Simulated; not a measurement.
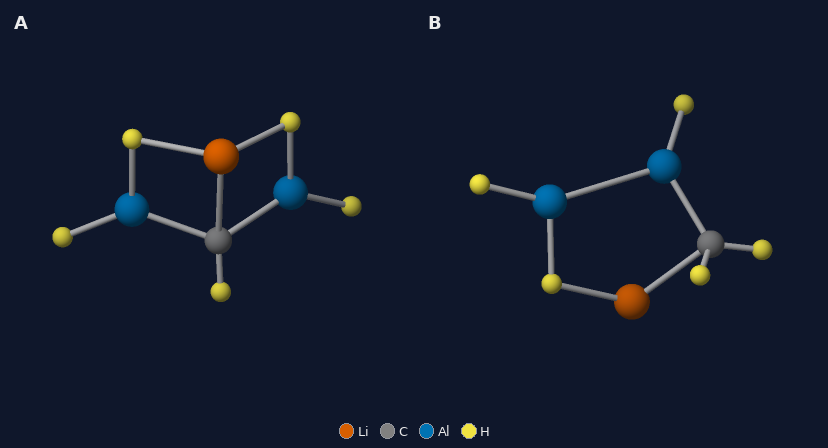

2 stationary structures of one formula. Geometries: PBE0-D4/def2-TZVP. Electronic energies: PBE-D4/def2-TZVPP, without zero-point energy. No frequency run is at hand to confirm each as a minimum. Each is one conformer, not always the lowest.

**Rank them by energy, lowest first.**

A is lowest; B lies 15.1 kcal/mol above it.

Time and hardware: of two timed runs behind this (PBE-D4/def2-TZVPP), the shorter took 2.5 s of wall time and the longer 2.7 s, on 2 threads of Arm Neoverse V2. Shared hosts; development build.
